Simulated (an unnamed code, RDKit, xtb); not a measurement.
# Isomers of C4H10OSi, a sample narrowed down

A sample of isomers of C4H10OSi is drawn. Aim: find which of them has the lowest free energy at 298.15 K, then its properties. The sample is small against all isomers, and the most stable one of this formula need not be in it.

Plan: many cheap relaxations first (GFN2-xTB), then density-functional screening, relaxation at B3LYP-D3(BJ)/def2-SVP, vibrations (at GFN2-xTB) and a final energy. The numbers are computed, not measured.

## Step 1: Candidates

Isomers were taken from a list of plausible structures; this is a sample, not all of them. That gives 5 candidates.

| label | SMILES | spin |
| --- | --- | --- |
| c348 | C=CC[SiH2]CO | singlet |
| c433 | C=C[Si](C)(C)O | singlet |
| c476 | C=C[C@@H](O)[SiH2]C | singlet |
| c563 | C=C[Si@@H](C)CO | singlet |
| c576 | C=CC[Si@@H](C)O | singlet |

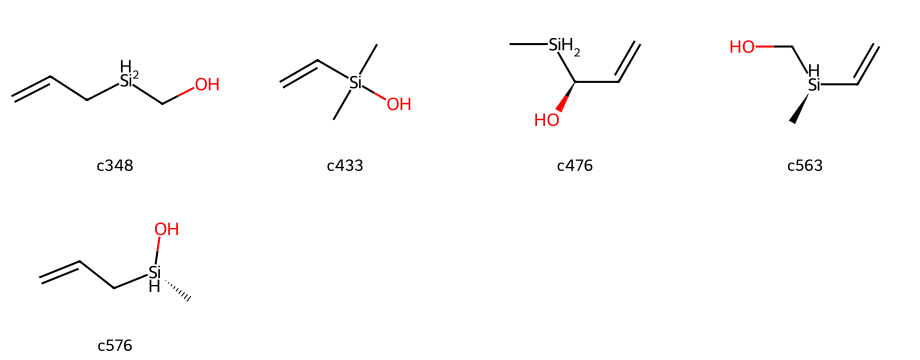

Structural formulas of the candidates.

Candidates are built by distance geometry, with a force field where one applies, in up to four conformers (letters a to d).

## Step 2: Search with GFN2-xTB

All 19 starts are relaxed the same way. One of them, c576a (taken from a list of positional isomers, embedded by distance geometry and MMFF94), in full:

Input file start.xyz:

```xyz
16
c576a
C      2.074874    -0.269070    -1.692155
C      0.948791     0.133218    -1.113338
C      0.851580     1.524521    -0.486406
C     -1.105301     0.659746     1.702105
O      1.766953     0.598254     2.189607
Si     0.543406     1.427924     1.403590
H      2.143253    -1.257237    -2.214933
H      2.993909     0.295712    -1.727592
H      0.065027    -0.438792    -1.179681
H      0.049703     2.030297    -0.959294
H      1.801876     2.102253    -0.625983
H      0.518304     2.809144     1.889629
H     -1.172069    -0.359001     1.355612
H     -1.915583     1.215424     1.201054
H     -1.333908     0.692097     2.789064
H      1.997059    -0.236347     1.822925
```

Launch:

```
$ xtb start.xyz --gfn 2 --opt
```

What it wrote, cut to the lines that bear on the results:

```text
* xtb version 6.7.1
[...]
          :  # basis functions                  40          :
[...]
          :  # electrons                        36          :
[...]
          :  Hamiltonian                  GFN2-xTB          :
[...]
          :  net charge                          0          :
          :  unpaired electrons                  0          :
[...]
   *** convergence criteria satisfied after 13 iterations ***
[...]
   *** GEOMETRY OPTIMIZATION CONVERGED AFTER 18 ITERATIONS ***
[...]
   *** convergence criteria satisfied after 3 iterations ***
[...]
         ::                     SUMMARY                     ::
         :::::::::::::::::::::::::::::::::::::::::::::::::::::
         :: total energy             -19.462004916491 Eh    ::
         :: gradient norm              0.000878567287 Eh/a0 ::
         :: HOMO-LUMO gap              4.745884751277 eV    ::
         ::.................................................::
         :: SCC energy               -19.734400166687 Eh    ::
         :: -> isotropic ES            0.042205578603 Eh    ::
         :: -> anisotropic ES          0.005804862609 Eh    ::
         :: -> anisotropic XC          0.010036455418 Eh    ::
         :: -> dispersion             -0.010182450522 Eh    ::
         :: repulsion energy           0.272395250195 Eh    ::
         :: add. restraining           0.000000000000 Eh    ::
         :: total charge              -0.000000000000 e     ::
         :::::::::::::::::::::::::::::::::::::::::::::::::::::
[...]
        18        2.0000           -0.3722926             -10.1306 (HOMO)
        19                         -0.1978846              -5.3847 (LUMO)
[...]
     #   Z          covCN         q      C6AA      α(0)
     1   6          2.837    -0.111    30.804     9.095
     2   6          2.911    -0.029    28.733     8.790
     3   6          3.703    -0.160    23.768     6.971
     4   6          3.649    -0.207    24.975     7.179
     5   8          1.575    -0.473    22.366     6.382
     6  14          3.465     0.531   101.373    19.573
     7   1          0.926     0.023     2.684     2.562
     8   1          0.926     0.024     2.667     2.554
     9   1          0.925     0.021     2.717     2.578
    10   1          0.925     0.022     2.699     2.569
    11   1          0.925     0.026     2.649     2.545
    12   1          0.919    -0.069     4.601     3.355
    13   1          0.925     0.035     2.520     2.482
    14   1          0.925     0.028     2.614     2.528
[...]
     #   Z sym  total        # sym  WBO       # sym  WBO       # sym  WBO
 ---------------------------------------------------------------------------
     1   6      3.989 --     2      1.941     7      0.978     8      0.977
     2   6      3.991 --     1      1.941     3      1.062     9      0.970
     3   6      3.982 --     2      1.062    10      0.981    11      0.981
                             6      0.810
     4   6      3.979 --    14      0.993    15      0.992    13      0.984
                             6      0.893
     5   8      2.181 --     6      1.185    16      0.881
     6  14      3.849 --     5      1.185     4      0.893    12      0.876
                             3      0.810
     7   1      0.999 --     1      0.978
     8   1      0.999 --     1      0.977
     9   1      1.000 --     2      0.970
    10   1      1.000 --     3      0.981
[...]
molecular dipole:
                 x           y           z       tot (Debye)
 q only:       -0.111      -0.026       0.139
   full:       -0.217      -0.316      -0.190       1.088
molecular quadrupole (traceless):
[...]
          | TOTAL ENERGY              -19.462004916491 Eh   |
          | GRADIENT NORM               0.000878567287 Eh/α |
          | HOMO-LUMO GAP               4.745884751277 eV   |
           -------------------------------------------------
[...]
```

Hardware: 2 threads of Arm Neoverse V2, shared host.

## Step 3: Distinct minima at GFN2-xTB

19 of the 19 relaxations converged. 19 distinct structures remain:

| label | start | SMILES after | spin | energy (kcal/mol) |
| --- | --- | --- | --- | --- |
| c576a | drawn | C=CC[Si@@H](C)O | singlet | 0.0 |
| c576b | drawn | C=CC[Si@@H](C)O | singlet | 0.2 |
| c576d | drawn | C=CC[Si@@H](C)O | singlet | 0.3 |
| c576c | drawn | C=CC[Si@@H](C)O | singlet | 0.6 |
| c433a | drawn | C=C[Si](C)(C)O | singlet | 10.2 |
| c433c | drawn | C=C[Si](C)(C)O | singlet | 10.2 |
| c433b | drawn | C=C[Si](C)(C)O | singlet | 10.5 |
| c476d | drawn | C=C[C@@H](O)[SiH2]C | singlet | 36.3 |
| c476b | drawn | C=C[C@@H](O)[SiH2]C | singlet | 36.3 |
| c476a | drawn | C=C[C@@H](O)[SiH2]C | singlet | 36.7 |
| c476c | drawn | C=C[C@@H](O)[SiH2]C | singlet | 38.2 |
| c348b | drawn | C=CC[SiH2]CO | singlet | 39.1 |
| c348d | drawn | C=CC[SiH2]CO | singlet | 39.5 |
| c348c | drawn | C=CC[SiH2]CO | singlet | 39.9 |
| c348a | drawn | C=CC[SiH2]CO | singlet | 40.0 |
| c563d | drawn | C=C[Si@@H](C)CO | singlet | 47.9 |
| c563a | drawn | C=C[Si@@H](C)CO | singlet | 48.1 |
| c563b | drawn | C=C[Si@@H](C)CO | singlet | 48.3 |
| c563c | drawn | C=C[Si@@H](C)CO | singlet | 48.4 |

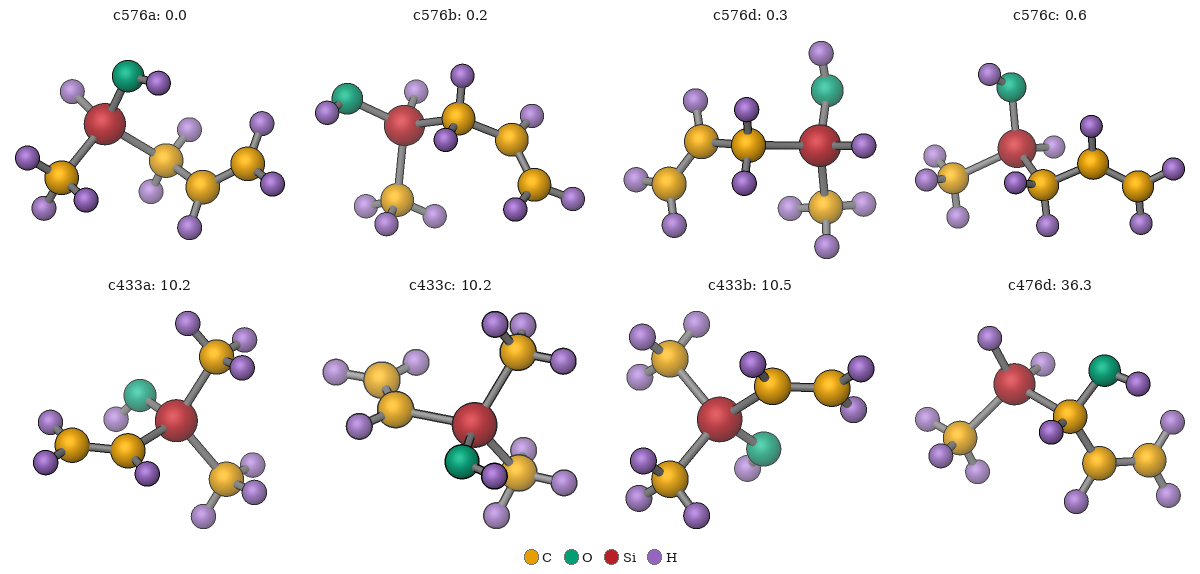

The 8 lowest minima that did not fall apart, with their GFN2-xTB energies in kcal/mol.

## Step 4: Screening with a density functional

A choice of the minima (the low ones first, few conformers of a pattern, up to a cap) and the lowest that fell apart get a single point at r2SCAN-D4/def2-SVP on the tight-binding geometry, and one at HF/STO-3G for comparison. The lowest singlets are also tried as triplets at the same geometry (label ending in t). Within 40 kcal/mol but not screened, among others: c576d, c576c, c433b, c476a, c476c, c348c, c348a. The first, c576a:

Input file input.yaml:

```yaml
crystal:
  periodic: [false, false, false]
  atoms:
    - {symbol: C, position_ang: [2.024756, -0.370061, -1.438273]}
    - {symbol: C, position_ang: [0.895471, 0.272349, -1.188514]}
    - {symbol: C, position_ang: [0.810836, 1.619991, -0.566695]}
    - {symbol: C, position_ang: [-1.089556, 0.578333, 1.671556]}
    - {symbol: O, position_ang: [1.818339, 0.672607, 1.988698]}
    - {symbol: Si, position_ang: [0.556100, 1.466500, 1.331232]}
    - {symbol: H, position_ang: [2.040895, -1.357992, -1.866832]}
    - {symbol: H, position_ang: [2.984640, 0.079851, -1.240383]}
    - {symbol: H, position_ang: [-0.052762, -0.205699, -1.402392]}
    - {symbol: H, position_ang: [-0.006562, 2.184374, -1.011415]}
    - {symbol: H, position_ang: [1.733665, 2.170458, -0.747541]}
    - {symbol: H, position_ang: [0.645441, 2.765902, 1.989504]}
    - {symbol: H, position_ang: [-1.116995, -0.408617, 1.215630]}
    - {symbol: H, position_ang: [-1.936723, 1.138553, 1.288837]}
    - {symbol: H, position_ang: [-1.240544, 0.446992, 2.739005]}
    - {symbol: H, position_ang: [2.160873, -0.125399, 1.591788]}
basis:
  gaussian:
    orbitals: def2-SVP
total_charge: 0
hamiltonian:
  xc: {name: r2SCAN}
  dispersion: d4
scf:
  lower_state_search: "off"
output:
  orbitals: {seedname: orbitals}
```

Launch:

```
$ dft run input.yaml --threads 2 --pin off --max-ram 5220MiB --events-out events.jsonl --progress --plain --runs-dir runs
```

What it wrote, cut to the lines that bear on the results:

```text
Warning: RAYON_NUM_THREADS=2 ignored (pool sized by the plan → 2); use --threads N
Functional definition: r2SCAN
  name "r2SCAN"
[...]
1551 factors; their error is unknown
[...]
mean field -14225.02799749 eV, -522.7601368374 hartree, gradient 8.0e-6 eV, S^2 0.000000; 0 other end points of the search recorded, 0 dependent functions left out
reference -14225.02800901 eV, -522.7601372607 hartree; 28, 28 occupied and 110, 110 virtual orbitals, 1551 factors
Total energy: -14225.12372259 eV, -522.7636546698 hartree
Checks for a lower state left out: stability, starts, cluster_reference, orbital_swaps, neighbouring_geometries, increment
```

It took 3.3 s on 2 threads of Arm Neoverse V2, shared host; peak memory 0.17 GiB.

Relative energies in kcal/mol, each column from its lowest structure that stays in one piece:

| label | SMILES | spin | GFN2-xTB | HF/STO-3G | r2SCAN-D4/def2-SVP |
| --- | --- | --- | --- | --- | --- |
| c433a | C=C[Si](C)(C)O | singlet | 10.2 | 0.0 | 0.0 |
| c433c | C=C[Si](C)(C)O | singlet | 10.2 | 0.9 | 1.7 |
| c576a | C=CC[Si@@H](C)O | singlet | 0.0 | 11.5 | 8.4 |
| c576b | C=CC[Si@@H](C)O | singlet | 0.2 | 11.7 | 9.8 |
| c476b | C=C[C@@H](O)[SiH2]C | singlet | 36.3 | 32.2 | 47.6 |
| c476d | C=C[C@@H](O)[SiH2]C | singlet | 36.3 | 32.4 | 48.5 |
| c348b | C=CC[SiH2]CO | singlet | 39.1 | 35.8 | 52.4 |
| c348d | C=CC[SiH2]CO | singlet | 39.5 | 36.0 | 53.2 |
| c433at | C=C[Si](C)(C)O | triplet | – | – | 95.6 |
| c576at | C=CC[Si@@H](C)O | triplet | – | – | 103.1 |

Measured from c433a, GFN2-xTB misplaces c348d by 24 kcal/mol against r2SCAN-D4/def2-SVP, so minima dropped on its energies alone could hide the lowest isomer.

## Step 5: Refinement at B3LYP-D3(BJ)/def2-SVP

3 candidates are relaxed at B3LYP-D3(BJ)/def2-SVP (chosen among the lowest in one piece, one conformer a pattern). The first, c433a:

Input file input.yaml:

```yaml
crystal:
  periodic: [false, false, false]
  atoms:
    - {symbol: C, position_ang: [-1.971355, 1.176080, -0.366017]}
    - {symbol: C, position_ang: [-0.990035, 1.132722, 0.521653]}
    - {symbol: C, position_ang: [0.304105, -0.769848, 2.566326]}
    - {symbol: C, position_ang: [1.931848, 0.130536, 0.027467]}
    - {symbol: O, position_ang: [-0.243718, -1.595408, -0.188556]}
    - {symbol: Si, position_ang: [0.219162, -0.311835, 0.716821]}
    - {symbol: H, position_ang: [-2.143403, 0.363104, -1.053514]}
    - {symbol: H, position_ang: [-2.642019, 2.017316, -0.459997]}
    - {symbol: H, position_ang: [-0.862248, 1.985493, 1.177158]}
    - {symbol: H, position_ang: [-0.680611, -0.982749, 2.974107]}
    - {symbol: H, position_ang: [0.731429, 0.034114, 3.156160]}
    - {symbol: H, position_ang: [0.920440, -1.650679, 2.721112]}
    - {symbol: H, position_ang: [1.875766, 0.363440, -1.030836]}
    - {symbol: H, position_ang: [2.350437, 0.992845, 0.536240]}
    - {symbol: H, position_ang: [2.625128, -0.695647, 0.147014]}
    - {symbol: H, position_ang: [-1.080741, -2.026615, -0.038995]}
basis:
  gaussian:
    orbitals: def2-SVP
hamiltonian:
  xc: {name: B3LYP}
  dispersion: d3bj
scf:
  lower_state_search: "off"
relax:
  f_tol: 0.006
```

Launch:

```
$ dft run input.yaml --threads 2 --pin off --max-ram 5220MiB --events-out events.jsonl --progress --plain --runs-dir runs
```

What it wrote, cut to the lines that bear on the results:

```text
Warning: RAYON_NUM_THREADS=2 ignored (pool sized by the plan → 2); use --threads N
[...]
Functional definition: B3LYP
  name "B3LYP"
[...]
1517 factors; integrals over basis functions are off by at most 3.9e-4 eV
[...]
mean field -14230.54086440 eV, -522.9627309596 hartree, gradient 3.1e-6 eV, S^2 0.000000; 0 other end points of the search recorded, 0 dependent functions left out
[...]
reference -14230.54113415 eV, -522.9627408726 hartree; 28, 28 occupied and 110, 110 virtual orbitals, 1517 factors
relax step   1: F+E_penalty+E_count = -14231.17024229 eV  Δ(F+E_penalty+E_count) = +0.000e0 eV  max|allowed force component| = 1.050e0 eV/Å  Δτ_max = 0.0000 Å  (15 SCF iters, accepted)
[...]
relax step   3: F+E_penalty+E_count = -14231.26902656 eV  Δ(F+E_penalty+E_count) = -1.090e-2 eV  max|allowed force component| = 2.200e-1 eV/Å  Δτ_max = 0.0364 Å  (20 SCF iters, accepted)
[...]
Atom 7 at    -2.647671     1.997469    -0.480440 Å, force     0.000768     0.001095     0.000171 eV/Å
Atom 8 at    -0.838159     2.029520     1.166995 Å, force    -0.000871    -0.000293    -0.001907 eV/Å
Atom 9 at    -0.666772    -1.069658     2.927057 Å, force    -0.000622    -0.001102     0.000173 eV/Å
Atom 10 at     0.683533     0.065835     3.141552 Å, force     0.001448    -0.000419     0.001152 eV/Å
Atom 11 at     1.011996    -1.625308     2.683368 Å, force     0.001076     0.000026    -0.000215 eV/Å
Atom 12 at     1.872861     0.374273    -1.017709 Å, force    -0.000186    -0.000844    -0.000028 eV/Å
Atom 13 at     2.346810     1.000337     0.583107 Å, force    -0.000304     0.000350    -0.000047 eV/Å
Atom 14 at     2.620569    -0.716614     0.181203 Å, force     0.000283    -0.000058    -0.000102 eV/Å
Atom 15 at    -1.160134    -1.969329     0.033395 Å, force    -0.002777    -0.001115     0.001029 eV/Å
Dipole moment:    -0.148905     0.038901     0.216341 e Å
Checks for a lower state left out: stability, starts, cluster_reference, orbital_swaps, neighbouring_geometries, increment
```

Run time: 39 s. Hardware: 2 threads of Arm Neoverse V2, shared host; peak memory 0.34 GiB.

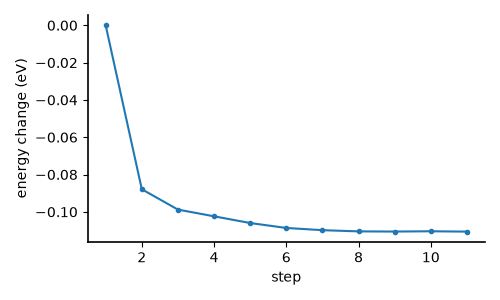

Energy along the run, all evaluated steps.

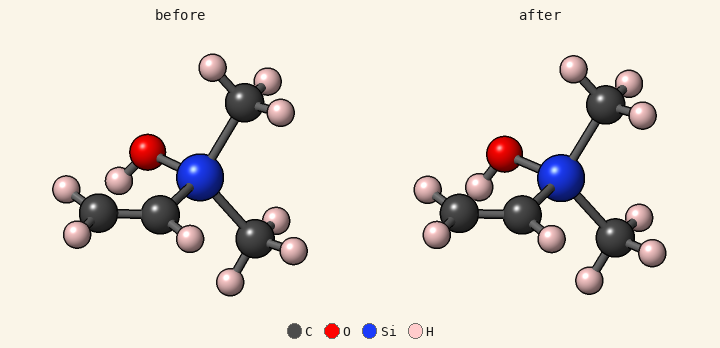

Before and after, at one scale.

After the run. Bond lengths: C1–C2 1.340 Å, C2–Si6 1.877 Å, C3–Si6 1.882 Å, C4–Si6 1.872 Å, O5–Si6 1.682 Å, C1–H7 1.096 Å, C1–H8 1.096 Å, C2–H9 1.100 Å, C3–H10 1.103 Å, C3–H11 1.103 Å, C3–H12 1.102 Å, C4–H13 1.101 Å, C4–H14 1.102 Å, C4–H15 1.102 Å, O5–H16 0.964 Å. Some angles: C1–C2–Si6 122.9°, C2–Si6–C3 109.1°, C2–Si6–C4 111.2°, C2–Si6–O5 108.8°, C3–Si6–C4 110.8°, C3–Si6–O5 111.2°, C4–Si6–O5 105.7°, C1–C2–H9 117.8°, Si6–C2–H9 119.3°, C2–C1–H7 121.1°.

## Step 6: The relaxed candidates

| label | spin | r2SCAN-D4/def2-SVP (kcal/mol) | B3LYP-D3(BJ)/def2-SVP, relaxed (kcal/mol) | time |
| --- | --- | --- | --- | --- |
| c433a | singlet | 0.0 | 0.0 | 39 s |
| c576a | singlet | 8.4 | 7.4 | 51 s |
| c476b | singlet | 47.6 | 47.0 | 41 s |

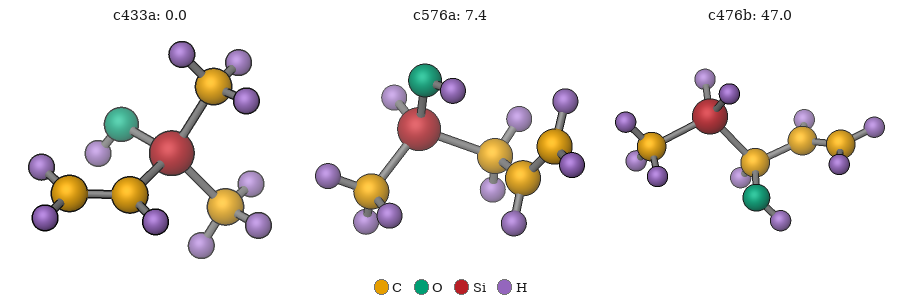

The relaxed structures, with energies at B3LYP-D3(BJ)/def2-SVP in kcal/mol.

## Step 7: Harmonic analysis of the finalists

The lowest few in one piece go on as finalists. In this search the thermal terms come from GFN2-xTB at its own nearest minimum. The first, c433a:

Input file start.xyz:

```xyz
16
c433a
C     -1.956690     1.153525    -0.370454
C     -0.957712     1.145848     0.523281
C      0.321264    -0.779744     2.532822
C      1.925865     0.129345     0.054718
O     -0.318138    -1.578593    -0.226779
Si     0.227697    -0.296843     0.716208
H     -2.121135     0.302805    -1.042183
H     -2.647671     1.997469    -0.480440
H     -0.838159     2.029520     1.166995
H     -0.666772    -1.069658     2.927057
H      0.683533     0.065835     3.141552
H      1.011996    -1.625308     2.683368
H      1.872861     0.374273    -1.017709
H      2.346810     1.000337     0.583107
H      2.620569    -0.716614     0.181203
H     -1.160134    -1.969329     0.033395
```

Launch:

```
$ xtb start.xyz --gfn 2 --ohess tight
```

What it wrote, cut to the lines that bear on the results:

```text
* xtb version 6.7.1
[...]
          :  # basis functions                  40          :
[...]
          :  # electrons                        36          :
[...]
          :  Hamiltonian                  GFN2-xTB          :
[...]
          :  net charge                          0          :
          :  unpaired electrons                  0          :
[...]
   *** convergence criteria satisfied after 13 iterations ***
[...]
   *** GEOMETRY OPTIMIZATION CONVERGED AFTER 13 ITERATIONS ***
[...]
   *** convergence criteria satisfied after 3 iterations ***
[...]
         ::                     SUMMARY                     ::
         :::::::::::::::::::::::::::::::::::::::::::::::::::::
         :: total energy             -19.445812681309 Eh    ::
         :: gradient norm              0.000086343320 Eh/a0 ::
         :: HOMO-LUMO gap              4.426948113410 eV    ::
         ::.................................................::
         :: SCC energy               -19.722040370186 Eh    ::
         :: -> isotropic ES            0.043340013846 Eh    ::
         :: -> anisotropic ES          0.006442042961 Eh    ::
         :: -> anisotropic XC          0.010885157072 Eh    ::
         :: -> dispersion             -0.009816724903 Eh    ::
         :: repulsion energy           0.276227688878 Eh    ::
         :: add. restraining           0.000000000000 Eh    ::
         :: total charge               0.000000000000 e     ::
         :::::::::::::::::::::::::::::::::::::::::::::::::::::
[...]
        18        2.0000           -0.3815590             -10.3827 (HOMO)
        19                         -0.2188717              -5.9558 (LUMO)
[...]
molecular dipole:
                 x           y           z       tot (Debye)
 q only:       -0.305      -0.142       0.157
   full:       -0.385      -0.074       0.289       1.237
molecular quadrupole (traceless):
[...]
          | TOTAL ENERGY              -19.445812681310 Eh   |
          | TOTAL ENTHALPY            -19.305967695921 Eh   |
          | TOTAL FREE ENERGY         -19.351774385664 Eh   |
          | GRADIENT NORM               0.000086340515 Eh/α |
[...]
```

## Step 8: Zero-point energy and free-energy terms

As xtb prints them, at 298.15 K, with its own treatment of low modes:

| label | SMILES | spin | lowest mode (cm⁻¹) | zero-point (kcal/mol) | G − E (kcal/mol) |
| --- | --- | --- | --- | --- | --- |
| c433a | C=C[Si](C)(C)O | singlet | 49 | 80.8 | 59.0 |
| c576a | C=CC[Si@@H](C)O | singlet | 27 | 80.1 | 58.6 |
| c476b | C=C[C@@H](O)[SiH2]C | singlet | 51 | 78.4 | 57.3 |

## Step 9: Last filter: a higher level

Single points at CCSD(T)/def2-SVP + MP2/def2-TZVPP - MP2/def2-SVP on the refined geometries decide the order.

c433a, CCSD(T)/def2-SVP:

Input file input.yaml:

```yaml
crystal:
  periodic: [false, false, false]
  atoms:
    - {symbol: C, position_ang: [-1.956690, 1.153525, -0.370454]}
    - {symbol: C, position_ang: [-0.957712, 1.145848, 0.523281]}
    - {symbol: C, position_ang: [0.321264, -0.779744, 2.532822]}
    - {symbol: C, position_ang: [1.925865, 0.129345, 0.054718]}
    - {symbol: O, position_ang: [-0.318138, -1.578593, -0.226779]}
    - {symbol: Si, position_ang: [0.227697, -0.296843, 0.716208]}
    - {symbol: H, position_ang: [-2.121135, 0.302805, -1.042183]}
    - {symbol: H, position_ang: [-2.647671, 1.997469, -0.480440]}
    - {symbol: H, position_ang: [-0.838159, 2.029520, 1.166995]}
    - {symbol: H, position_ang: [-0.666772, -1.069658, 2.927057]}
    - {symbol: H, position_ang: [0.683533, 0.065835, 3.141552]}
    - {symbol: H, position_ang: [1.011996, -1.625308, 2.683368]}
    - {symbol: H, position_ang: [1.872861, 0.374273, -1.017709]}
    - {symbol: H, position_ang: [2.346810, 1.000337, 0.583107]}
    - {symbol: H, position_ang: [2.620569, -0.716614, 0.181203]}
    - {symbol: H, position_ang: [-1.160134, -1.969329, 0.033395]}
basis:
  gaussian:
    orbitals: def2-SVP
correlation:
  method: ccsd_t
  frozen_orbitals: {Si: 5, C: 1, H: 0, O: 1}
```

Launch:

```
$ dft run input.yaml --threads 2 --pin off --max-ram 5220MiB --events-out events.jsonl --progress --plain --runs-dir runs
```

What it wrote, cut to the lines that bear on the results:

```text
Warning: RAYON_NUM_THREADS=2 ignored (pool sized by the plan → 2); use --threads N
Functional definition: HF
  name "HF"
[...]
1403 factors; integrals over basis functions are off by at most 1.3e-3 eV
[...]
mean field -14173.81525638 eV, -520.8781033151 hartree, gradient 2.5e-6 eV, S^2 0.000000; 0 other end points of the search recorded, 0 dependent functions left out; unrestricted orbitals would lower it
10 core orbitals not correlated: weight in the atoms' cores, before any rotation towards them, 1.000 or more for the frozen orbitals, at most 0.000 for the correlated occupied ones
reference -14173.81525638 eV, -520.8781033151 hartree; 18, 18 occupied and 110, 110 virtual orbitals, 1403 factors
second order -22.86676146 eV of doubles, -0.00000000 eV of singles
cycle   1  -23.98410961 eV  change    -1.1e0 eV  update   1.0e-1
[...]
cycle   8  -24.73119350 eV  change   -4.2e-6 eV  update   3.6e-5
perturbative correction -0.74156203 eV, -0.0272519018 hartree
Total energy: -14199.28801191 eV, -521.8142098146 hartree
```

It took 40 s on 2 threads of Arm Neoverse V2, shared host; peak memory 1 GiB.

[end of part 1 of 2]
